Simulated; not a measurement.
**Simulated STM of Fe monolayer on Ag(111), started antiferromagnetic**

Aim: Tersoff-Hamann images and vacuum spectra of Fe monolayer on Ag(111), started antiferromagnetic.

Program: an electronic-structure code. Level of theory: plane-wave DFT, PBE, built-in PAW, in the first sound run; inputs show where later runs differ. Results are calculated unless marked as measured.

In doubt: warnings of the run leave room for a lower electronic state, so energies may not be the lowest and differences between runs may mislead.

## 1. The starting structure

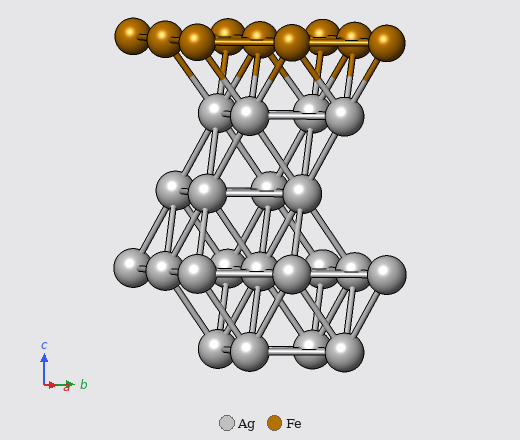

Start, viewed from the side, with the c axis up; silver light grey, iron orange. 1×2×1 cells are drawn. Some periodic images of atoms are drawn too.

The cell holds 10 atoms: 8 Ag and 2 Fe. Cell: a = 5.784 Å, b = 2.892 Å, c = 26.318 Å, α = 90.0°, β = 90.0°, γ = 60.0°. Vacuum lies along c.

## 2. Relaxing the slab

The structure is relaxed first, because levels and dipoles at a surface follow the positions of the outer atoms.

Input file input.yaml:

```yaml
crystal:
  lattice:
    - [5.7841334701, 0.0, 0.0]
    - [1.4460333675, 2.504603262, 0.0]
    - [0.0, 0.0, 26.3184253813]
  atoms:
    - { symbol: Ag, position: [0.33333333, 0.66666667, 0.3229676501] }
    - { symbol: Ag, position: [0.83333333, 0.66666667, 0.3229676501] }
    - { symbol: Ag, position: [0.0, 0.0, 0.4126904419] }
    - { symbol: Ag, position: [0.5, 0.0, 0.4126904419] }
    - { symbol: Ag, position: [0.16666667, 0.33333333, 0.5024132337] }
    - { symbol: Ag, position: [0.66666667, 0.33333333, 0.5024132337] }
    - { symbol: Ag, position: [0.33333333, 0.66666667, 0.5921360255] }
    - { symbol: Ag, position: [0.83333333, 0.66666667, 0.5921360255] }
    - { symbol: Fe, position: [0.0, 0.0, 0.6770323499], spin: 3.0 }
    - { symbol: Fe, position: [0.5, 0.0, 0.6770323499], spin: -3.0 }
magnetization:
  spin_polarized: true
kpoints:
  mp_grid: { grid: [6, 11, 1] }
hamiltonian:
  xc: pbe
scf:
  occupations: { method: fermi_dirac, width: 0.1 }
  convergence: { dr2_threshold: 1.0e-08 }
efield:
  axis: 3
  dipole_correction: true
  ramp_position: 0.97
  ramp_width: 0.06
relax:
  f_tol: 0.015
  max_steps: 90
  constraints: [{ sites: [0, 1, 2, 3] }]
output:
  write_potential: true
  write_density: true
  volumetric_format: npy
```

Launch:

```bash
$ dft run input.yaml --threads 4 --pin off --max-ram 12288MiB --backend cpu --events-out ev --progress --plain --runs-dir out
```

Numbers of over 12 decimals in the logs are rounded to 6 here.

The log of the run:

```text
Warning: crystal.symmetry: narrowed to the stabiliser of the k-point mesh — unitary ops 2 → 1; excluded 1 operation that carries a point of the 6×11×1 mesh (shift [0, 0, 0]) off the mesh (the run samples exactly the mesh kpoints.mp_grid names, as under crystal.symmetry.detect: false, and its converged state has the mesh's symmetry, not the crystal's; ε∞, the Born charges and the force constants of a linear response (`dielectric:` by the response, `phonons.method: dfpt`) are averaged over those of the crystal's operations that the state keeps within a tolerance, where `mesh_tensors`, `unaveraged_element` or `gamma_mean_max_change_ev_ang2` stands beside them; [rest of the remark cut]
Engine: dft, aarch64-unknown-linux-gnu
Pseudopotentials: kind: paw
Pseudopotential: Ag, paw, valence charge 19, recommended cutoff 420 eV (normal), Ag.paw
Pseudopotential: Fe, paw, valence charge 16, recommended cutoff 420 eV (normal), Fe.paw
Functional definition: PBE
  parameter kappa = 0.804
  parameter beta = 0.066725
  exchange = pbe_x(kappa = kappa, mu = beta*pi^2/3)
  correlation = pbe_c(beta = beta)
Crystal: 10 atoms, lattice volume = 381.274 Å³
Basis set: ecut = 420 eV, 7467 PW (Γ), exchange–correlation on 80×40×360 points (8 copies of the dense FFT grid, shifted against one another)
Bands: 114, of which v1, the nominal top of the filled ones, is band 92 counted from 1 (91 counted from 0)
Symmetry: 1 space group operations
k-points: 34 of 66 (time reversal used)
Non-local potential: Ag, projectors of the file, l = 0: 3, l = 1: 2, l = 2: 2, l = 3: 1
Non-local potential: Fe, projectors of the file, l = 0: 3, l = 1: 2, l = 2: 3, l = 3: 1
PAW form: soft (Blöchl's): semilocal exchange-correlation on the pseudo side does not see the compensation charge
PAW one-centre angular grid: Ag, 590 points (default); XC on 64 Gauss nodes
PAW one-centre angular grid: Fe, 590 points (default); XC on 64 Gauss nodes
Initial density: superposition of atomic densities (neutral atoms: chi_scale 0, normalization atom)
Starting moments: Σ|m| = 6 μB on 2 of 10 sites
Initial wavefunctions: pseudopotential atomic-orbital guess
Functional: x = pbe(κ = 0.804, μ = 0.219515), c = pbe(β = 0.066725)
SCF iter   1: F=—  HF=-69682.625067 eV  |F-HF|=—  |Δ(HF+E_count)|=         —  Δρ=2.59e-2 (↑2.59e-2 ↓2.59e-2)  dr2=3.82e1  dr2_m=1.17e-1  M=-0.000 μB ∫|m|=6.108 μB  β_m=0.30  ethr=3.10e-3  p=0.000 e·Å  D=4.69e-9 V/Å  ΔV_dip=-0.00 eV  dr2_dipole=1.41e1  V_vac-E_F(+/−)=5.12/5.12 eV  ⟨swp⟩=6.2  Hψ=30498  notcnv=0  defer=416
Mixer restart at iter 1: flushing history
efield: sawtooth ramp at fractional position 0.9700 (set: `efield.ramp_position`, or a place that a band, a saddle search or an elastic batch's reference lends), width 0.0600; the density the first Hamiltonian is built on has a dipole p = 0.000 e·Å; the dipole correction subtracts the counter field D = 4.69e-9 V/Å, which shifts the + side's vacuum level by -0.00 eV against the − side's; the planar-averaged density in the ramp window peaks in size at 1.2e-5 e/Å³
preconditioner: auto → LDOS  [metal: Δε(μ)=0.014 eV  Ē_g=7.958 eV  σ=0.100 eV  W_gap=0.03  n_scr=72 (ndim 8)  ℏωp=19.4 eV  f_vac=0.519  D(μ)=9.10/eV (n_scr^D=42)]
spin=Collinear: LDOS preconditioning applied to the charge; magnetization (m = ρ↑ − ρ↓) channel mixes plain (no charge-response kernel on spin).
SCF iter   2: F=—  HF=-69680.826634 eV  |F-HF|=—  |Δ(HF+E_count)|=    1.80e0  Δρ=1.20e-2 (↑1.20e-2 ↓1.20e-2)  dr2=1.07e1  dr2_m=9.24e-2  M=-0.000 μB ∫|m|=6.227 μB  β_m=0.40  ethr=3.10e-3  p=-0.013 e·Å  D=-6.25e-3 V/Å  ΔV_dip=0.16 eV  dr2_dipole=4.13e0  V_vac-E_F(+/−)=4.99/4.82 eV  ⟨swp⟩=2.0  Hψ=13301  notcnv=0  defer=578
density mixer auto → msr1: a metal under ldos (density of states about μ 1.24 of a free-electron gas's, 72 screened modes)
SCF iter   3: F=—  HF=-69680.931645 eV  |F-HF|=—  |Δ(HF+E_count)|=   1.05e-1  Δρ=4.98e-3 (↑4.98e-3 ↓4.98e-3)  dr2=2.71e-1  dr2_m=4.86e-2  M=-0.000 μB ∫|m|=6.439 μB  β_m=0.44  ethr=3.10e-3  p=-0.026 e·Å  D=-1.22e-2 V/Å  ΔV_dip=0.32 eV  dr2_dipole=5.83e-3  V_vac-E_F(+/−)=4.78/4.46 eV  ⟨swp⟩=2.0  Hψ=9600  notcnv=0  defer=584
SCF iter   4: F=—  HF=-69681.117711 eV  |F-HF|=—  |Δ(HF+E_count)|=         —  Δρ=4.88e-3 (↑4.88e-3 ↓4.88e-3)  dr2=3.11e-1  dr2_m=6.81e-2  M=-0.000 μB ∫|m|=6.669 μB  β_m=0.44  ethr=1.47e-4  p=-0.020 e·Å  D=-9.71e-3 V/Å  ΔV_dip=0.26 eV  dr2_dipole=1.89e-1  V_vac-E_F(+/−)=4.65/4.39 eV  ⟨swp⟩=2.2  Hψ=12495  notcnv=0  defer=562
SCF iter   5: F=—  HF=-69681.134800 eV  |F-HF|=—  |Δ(HF+E_count)|=   1.71e-2  Δρ=2.53e-3 (↑2.53e-3 ↓2.53e-3)  dr2=8.29e-2  dr2_m=1.67e-2  M=-0.000 μB ∫|m|=6.645 μB  β_m=0.66  ethr=1.47e-4  p=-0.012 e·Å  D=-5.91e-3 V/Å  ΔV_dip=0.16 eV  dr2_dipole=5.00e-2  V_vac-E_F(+/−)=4.59/4.43 eV  ⟨swp⟩=1.5  Hψ=7808  notcnv=0  defer=562
SCF iter   6: F=—  HF=-69681.152861 eV  |F-HF|=—  |Δ(HF+E_count)|=   1.81e-2  Δρ=6.02e-4 (↑6.02e-4 ↓6.02e-4)  dr2=1.83e-3  dr2_m=6.51e-4  M=-0.000 μB ∫|m|=6.626 μB  β_m=0.83  ethr=4.51e-5  p=-0.001 e·Å  D=-6.79e-4 V/Å  ΔV_dip=0.02 eV  dr2_dipole=7.14e-4  V_vac-E_F(+/−)=4.47/4.46 eV  ⟨swp⟩=2.0  Hψ=10226  notcnv=0  defer=562
SCF iter   7: F=—  HF=-69681.156409 eV  |F-HF|=—  |Δ(HF+E_count)|=   3.55e-3  Δρ=5.44e-4 (↑5.44e-4 ↓5.43e-4)  dr2=2.83e-3  dr2_m=2.53e-4  M=0.000 μB ∫|m|=6.616 μB  β_m=0.83  ethr=9.97e-7  p=0.003 e·Å  D=1.27e-3 V/Å  ΔV_dip=-0.03 eV  dr2_dipole=3.98e-4  V_vac-E_F(+/−)=4.42/4.46 eV  ⟨swp⟩=2.6  Hψ=14223  notcnv=0  defer=562
SCF iter   8: F=—  HF=-69681.156626 eV  |F-HF|=—  |Δ(HF+E_count)|=   2.17e-4  Δρ=2.76e-4 (↑2.76e-4 ↓2.76e-4)  dr2=1.31e-3  dr2_m=8.40e-5  M=-0.000 μB ∫|m|=6.618 μB  β_m=0.87  ethr=9.97e-7  p=0.004 e·Å  D=1.88e-3 V/Å  ΔV_dip=-0.05 eV  dr2_dipole=5.54e-4  V_vac-E_F(+/−)=4.40/4.45 eV  ⟨swp⟩=2.0  Hψ=14010  notcnv=0  defer=562
SCF iter   9: F=—  HF=-69681.157068 eV  |F-HF|=—  |Δ(HF+E_count)|=   4.42e-4  Δρ=1.78e-4 (↑1.78e-4 ↓1.77e-4)  dr2=3.52e-4  dr2_m=3.90e-5  M=-0.000 μB ∫|m|=6.618 μB  β_m=0.83  ethr=7.10e-7  p=0.003 e·Å  D=1.52e-3 V/Å  ΔV_dip=-0.04 eV  dr2_dipole=3.90e-5  V_vac-E_F(+/−)=4.41/4.45 eV  ⟨swp⟩=2.0  Hψ=13934  notcnv=0  defer=562
SCF iter  10: F=—  HF=-69681.157063 eV  |F-HF|=—  |Δ(HF+E_count)|=   4.48e-6  Δρ=8.17e-5 (↑8.17e-5 ↓8.13e-5)  dr2=6.90e-5  dr2_m=8.08e-6  M=0.000 μB ∫|m|=6.617 μB  β_m=0.79  ethr=1.91e-7  p=0.003 e·Å  D=1.25e-3 V/Å  ΔV_dip=-0.03 eV  dr2_dipole=1.22e-5  V_vac-E_F(+/−)=4.42/4.45 eV  ⟨swp⟩=2.0  Hψ=14034  notcnv=0  defer=562
[...]
SCF iter   6: F=—  HF=-69681.184607 eV  |F-HF|=—  |Δ(HF+E_count)|=   1.35e-6  Δρ=1.28e-5 (↑1.26e-5 ↓1.28e-5)  dr2=7.47e-7  dr2_m=2.29e-7  M=0.000 μB ∫|m|=6.613 μB  β_m=0.85  ethr=4.52e-9  p=0.003 e·Å  D=1.40e-3 V/Å  ΔV_dip=-0.04 eV  dr2_dipole=1.64e-8  V_vac-E_F(+/−)=4.42/4.46 eV  ⟨swp⟩=2.0  Hψ=11739  notcnv=0  defer=550
SCF iter   7: F=—  HF=-69681.184608 eV  |F-HF|=—  |Δ(HF+E_count)|=   6.03e-7  Δρ=6.45e-6 (↑6.45e-6 ↓6.39e-6)  dr2=1.02e-6  dr2_m=8.15e-8  M=0.000 μB ∫|m|=6.613 μB  β_m=0.85  ethr=4.06e-10  p=0.003 e·Å  D=1.40e-3 V/Å  ΔV_dip=-0.04 eV  dr2_dipole=6.03e-7  V_vac-E_F(+/−)=4.42/4.46 eV  ⟨swp⟩=3.0  Hψ=14272  notcnv=0  defer=550
SCF iter   8: F=—  HF=-69681.184608 eV  |F-HF|=—  |Δ(HF+E_count)|=   3.18e-7  Δρ=4.09e-6 (↑4.05e-6 ↓4.09e-6)  dr2=1.12e-6  dr2_m=2.80e-8  M=0.000 μB ∫|m|=6.613 μB  β_m=0.92  ethr=4.06e-10  p=0.003 e·Å  D=1.39e-3 V/Å  ΔV_dip=-0.04 eV  dr2_dipole=6.56e-7  V_vac-E_F(+/−)=4.42/4.46 eV  ⟨swp⟩=2.0  Hψ=13518  notcnv=0  defer=550
SCF iter   9: F=—  HF=-69681.184608 eV  |F-HF|=—  |Δ(HF+E_count)|=   1.11e-7  Δρ=2.97e-6 (↑2.97e-6 ↓2.96e-6)  dr2=2.03e-7  dr2_m=8.43e-9  M=-0.000 μB ∫|m|=6.613 μB  β_m=0.90  ethr=4.06e-10  p=0.003 e·Å  D=1.39e-3 V/Å  ΔV_dip=-0.04 eV  dr2_dipole=8.18e-8  V_vac-E_F(+/−)=4.42/4.46 eV  ⟨swp⟩=2.1  Hψ=9192  notcnv=0  defer=550
SCF iter  10: F=—  HF=-69681.184608 eV  |F-HF|=—  |Δ(HF+E_count)|=   3.27e-8  Δρ=2.03e-6 (↑2.03e-6 ↓2.01e-6)  dr2=9.84e-8  dr2_m=2.13e-9  M=-0.000 μB ∫|m|=6.613 μB  β_m=0.79  ethr=1.11e-10  p=0.003 e·Å  D=1.38e-3 V/Å  ΔV_dip=-0.04 eV  dr2_dipole=3.43e-8  V_vac-E_F(+/−)=4.42/4.46 eV  ⟨swp⟩=2.0  Hψ=13795  notcnv=0  defer=550
SCF iter  11: F=—  HF=-69681.184608 eV  |F-HF|=—  |Δ(HF+E_count)|=   2.87e-9  Δρ=7.38e-7 (↑7.38e-7 ↓7.27e-7)  dr2=6.50e-9  dr2_m=8.15e-10  M=-0.000 μB ∫|m|=6.613 μB  β_m=0.89  ethr=5.35e-11  p=0.003 e·Å  D=1.38e-3 V/Å  ΔV_dip=-0.04 eV  dr2_dipole=2.53e-9  V_vac-E_F(+/−)=4.42/4.46 eV  ⟨swp⟩=2.0  Hψ=10288  notcnv=0  defer=550
SCF iter  12: F=-69681.184608 eV  HF=-69681.184608 eV  |F-HF|=9.39e-9  |Δ(HF+E_count)|=   4.83e-9  Δρ=9.57e-7 (↑8.31e-7 ↓9.57e-7)  dr2=9.48e-9  dr2_m=8.11e-10  M=0.000 μB ∫|m|=6.613 μB  ethr=3.53e-12  p=0.003 e·Å  D=1.38e-3 V/Å  ΔV_dip=-0.04 eV  dr2_dipole=1.63e-9  V_vac-E_F(+/−)=4.42/4.46 eV  ⟨swp⟩=5.8  Hψ=46076  notcnv=0
SCF 5 converged in 12 iterations: F = -69681.184608 eV  dr2 = 9.48e-9
relax step   5: F+E_penalty+E_count = -69681.18460831 eV  Δ(F+E_penalty+E_count) = -1.065e-4 eV  max|allowed force component| = 1.376e-3 eV/Å  Δτ_max = 0.0200 Å  (12 SCF iters, accepted)
NSCF: frozen V_eff on 34 k-points
the band table was solved once a step of the walk had ended and its energy, with any forces and stress, was formed, with the checks that follow a solve (39315 applications of the Hamiltonian). They found nothing against the state; the energy, forces and stress were not computed again (output.eigenvalues in the input reference)
WARN: The output density's exchange-correlation potential varies sharply where the density is thin. Do not read a vacuum level from v_tot or v_xc, or from such a field of the output density. On a cell that repeats whose density bears no net charge and no dipole along the vacuum's axis use v_es (v_loc + v_h of the components); under efield.dipole_correction with no amplitude use v_es + v_field, which holds any externa [...]
WARN: an SCF from ferromagnetic starting moments (0.00, 0.00, 0.00, 0.00, 0.00, 0.00, 0.00, 0.00, -3.03, -3.03 Bohr magnetons, atom by atom) was not made, by what the run has read of turns of its moments that order reads lower: the deck asks for what bars it, or types moments that do (magnetization.spin_polarized, in the input reference, names some of the keys), or the run goes by scf.lower_state_search: light, the default, which as a rule tries one only behind a close that has lost an order of both signs, or on which an open d or half-filled 4f shell of a PAW file has lost a moment that was set nearer to Hund's than to what is left; [rest of the remark cut]
SCF converged after 12 iterations
Magnetization: 0.0000 μB (92.0000 up, 92.0000 down)
Absolute magnetization: 6.6183 μB (∫|ρ↑−ρ↓|, with the PAW one-centre terms)
Spin contamination: 2.9744 ħ² per cell (⟨S²⟩ above its minimum at these occupations)
Per-site moments (μB) at R_I (Å): [(0.000377026, 1.192978), (-0.000377027, 1.192978), (0.00128338, 1.192978), (-0.00128337, 1.192978), (0.00171884, 1.192978), (-0.00171885, 1.192978), (-0.010278, 1.134795), (0.010278, 1.134795), (3.058981, 1.134795), (-3.058978, 1.134795)]
Free energy (F): -69681.184608 eV
Harris-Foulkes:  -69681.184608 eV  (|F-HF|=9.39e-9)
Internal energy: -69680.925287 eV  (E = F + TS)
E sigma→0 (E₀):  -69681.054948 eV
Entropy (-TS):   -0.259321 eV (-25.932 meV/atom)
Fermi energy:    4.872475 eV
Dipole field:    D = 0.001422 V/Å  (p = 0.002997 e·Å, saw-weighted, corrected)
Work function:   Φ+ = 4.4195 eV   Φ− = 4.4569 eV
Levels:          The Fermi level and band energies are counted from a zero that moves with the ramp; work functions are not
--- Per-component energies (eV) ---
  E_band       = -4635.601290
  E_kinetic    = 4900.912568
  E_local      = -317680.361880  (includes V_loc(G=0)·N_el)
  E_nonlocal   = 1093.088277
  E_hartree    = 156561.975472
  E_xc         = -1705.186324
  E_vxc        = -2169.697151  (∫ρ·V_xc dr)
  E_paw        = -33956.879814  (= ΣΔE_a)
  E_vpaw       = -3903.499782  (= ΣTr[D̂ρ^β])
  E_aug_tail   = 0.004288  (compensation charges beyond the density's cutoff)
  E_efield     = 0.000002  (sawtooth field / dipole correction)
  E_vefield    = 0.014788  (∫n·V_field dr)
  E_ewald      = 121105.522124
  E_smearing   = -0.259321  (= −TS)
  E_closure    = 0.000000  (closes the sum)
  Σ components = -69681.184608   (vs F -69681.184608, Δ=0.00e0)
--- Forces (eV/Å), atoms counted from 1 ---
  atom   1  Ag    -0.00113930     0.00174489    -0.16031333
  atom   2  Ag    -0.00113930     0.00174489    -0.16031335
  atom   3  Ag     0.00208478    -0.00241543     0.16058260
  atom   4  Ag     0.00208480    -0.00241542     0.16058268
  atom   5  Ag    -0.00025267     0.00019439    -0.00024899
  atom   6  Ag    -0.00025279     0.00019448    -0.00024936
  atom   7  Ag    -0.00092696     0.00059735    -0.00137370
  atom   8  Ag    -0.00092838     0.00059815    -0.00137569
  atom   9  Fe     0.00023710    -0.00012419     0.00134657
  atom  10  Fe     0.00023768    -0.00012468     0.00134509
  max |Σ_I F_I| component: 1.75e-5 eV/Å
--- Band table (eV; the first three rows and the last of 68) ---
  k-point 0 ↑: bands = [... 88 lower, 2.8100, 3.9277, 4.1772, 4.5753, 4.8593, 5.0233, 5.2176, 5.5932, ... 18 higher]
  k-point 1 ↑: bands = [... 88 lower, 2.7187, 4.0593, 4.2211, 4.5669, 4.9046, 5.0313, 5.1808, 5.3602, ... 18 higher]
  k-point 2 ↑: bands = [... 88 lower, 3.2953, 3.9856, 4.5076, 4.6726, 4.7936, 4.9560, 5.2511, 5.5420, ... 18 higher]
  k-point 33 ↓: bands = [... 88 lower, 4.2812, 4.6121, 5.1456, 5.2741, 5.3799, 5.6315, 6.3768, 6.6023, ... 18 higher]
--- Relaxed structure (5 steps of the walk, 5 accepted, 0 SCFs on fresh bases) ---
  F+E_penalty+E_count = -69681.18460831 eV   max|allowed force component| = 1.376e-3 eV/Å
  atoms:
    - { symbol: Ag, position: [0.33333333, 0.66666667, 0.3229676501] }
    - { symbol: Ag, position: [0.833333, 0.66666667, 0.3229676501] }
    - { symbol: Ag, position: [0.0, 0.0, 0.412690] }
    - { symbol: Ag, position: [0.500000, 0, 0.412690] }
    - { symbol: Ag, position: [0.165622, 0.335623, 0.504599] }
    - { symbol: Ag, position: [0.665622, 0.335623, 0.504599] }
    - { symbol: Ag, position: [0.329994, 0.672133, 0.596923] }
    - { symbol: Ag, position: [0.829994, 0.672133, 0.596923] }
    - { symbol: Fe, position: [-0.017403, 0.020047, 0.681006] }
    - { symbol: Fe, position: [0.482597, 0.020047, 0.681006] }
```

The job ended after 12 min (4 threads of Arm Neoverse V1, shared host; peak memory 2.5 GiB).

Relaxation path:

```tsv
step	energy less that of the first step (eV)	largest force component (eV/Å)
1	0.0000	0.2687
2	-0.0208	0.1155
3	-0.0271	0.0114
4	-0.0274	0.0056
5	-0.0275	0.0014
```

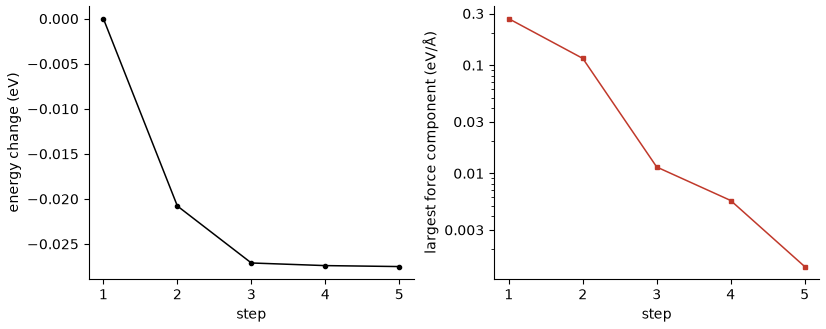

Energy and largest force along the relaxation.

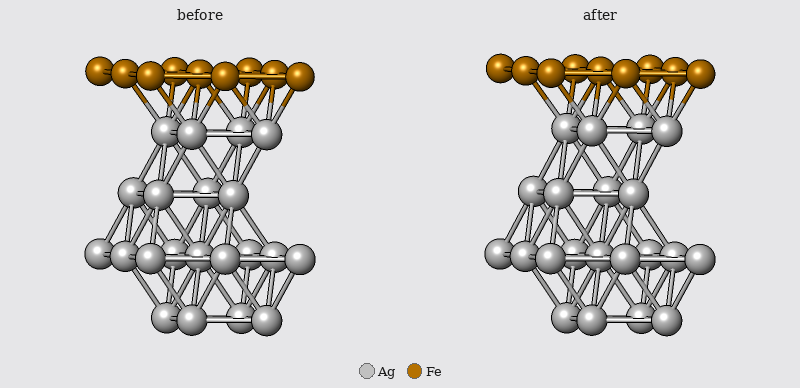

Before and after, at one scale.

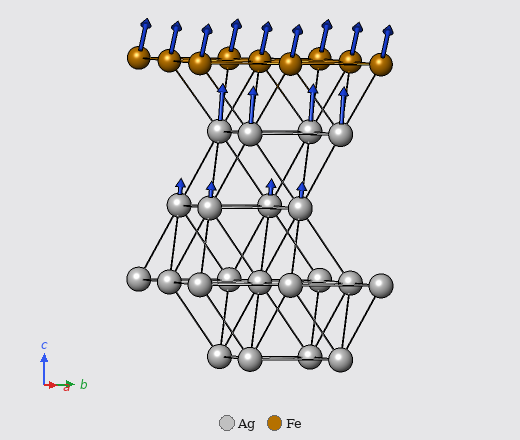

Displacements in the relaxation, exaggerated; the longest in the cell stands for 0.14 Å. 1×2×1 cells are drawn. Some periodic images of atoms are drawn too.

The atoms that moved most (Å):

```tsv
atom	dx	dy	dz	length
Fe10	-0.072	0.050	0.105	0.136
Fe9	-0.072	0.050	0.105	0.136
Ag8	-0.011	0.014	0.126	0.127
Ag7	-0.011	0.014	0.126	0.127
Ag6	-0.003	0.006	0.058	0.058
Ag5	-0.003	0.006	0.058	0.058
```

This step gave:

- energy at zero smearing: -69681.0549 eV
- work function, upper face: 4.419 eV
- work function, lower face: 4.457 eV
- dipole along the normal: 0.002997 e·Å
- step between the vacuum levels: -0.03740 eV

Site moment by atom:

```tsv
atom	site moment (μB)
Ag1	0.00
Ag2	0.00
Ag3	0.00
Ag4	0.00
Ag5	0.00
Ag6	0.00
Ag7	-0.01
Ag8	0.01
Fe9	3.06
Fe10	-3.06
```

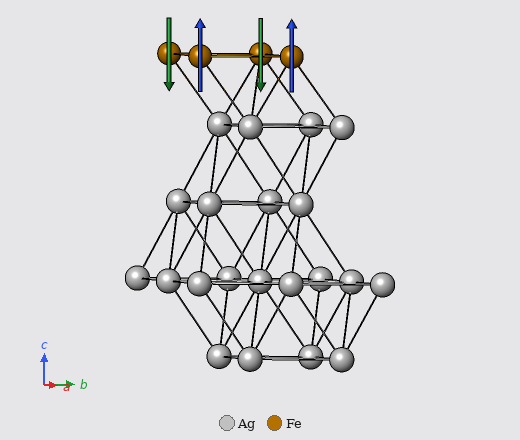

Site moment as arrows, the longest 3.06 μB. Up and down stand for the sign. Arrows give size and sign along the axis of quantisation, drawn up and down the page. The two directions have two colours. 1×2×1 cells are drawn. Some periodic images of atoms are drawn too.

The relaxation took 5 steps and lowered the energy by 0.028 eV; the largest force on the free atoms ends at 0.0014 eV/Å.

The work function of the upper face is 4.42 eV.

(Continued in part 2 of 3.)

[Logs are printed without paths, hosts, clocks, repeated set-up lines and the standing remarks that a program may print on its own settings, such as how far it seeks lower states.]

[Hosts, paths, dates, database ids (printed as entryN), source tags and the programs' standing remarks are cut or masked in the printed files.]
